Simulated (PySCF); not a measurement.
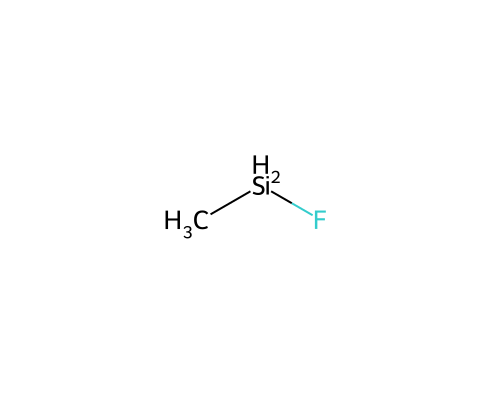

The computed structure is the end point of a PBE0-D3(BJ)/def2-SVP optimisation. No frequency run is at hand to confirm it as a minimum. Method: CAM-B3LYP/def2-SVPD in dichloromethane (IEF-PCM) (PySCF 2.14.0). Excitations: vertical, linear response.

Question: Estimate the HOMO–LUMO gap.

Answer: 11.82 eV.

Question: Estimate the mean static polarisability.

Answer: 49.4 bohr³.

Question: What is the lowest vertical singlet excitation?

Answer: 8.20 eV.

Question: What is the brightest of the 6 lowest singlets?

Answer: 9.62 eV.

Cost: the TDDFT CAM-B3LYP/def2-SVPD run behind this (8 atoms in its input) took 5.1 s on one thread (processor not recorded).
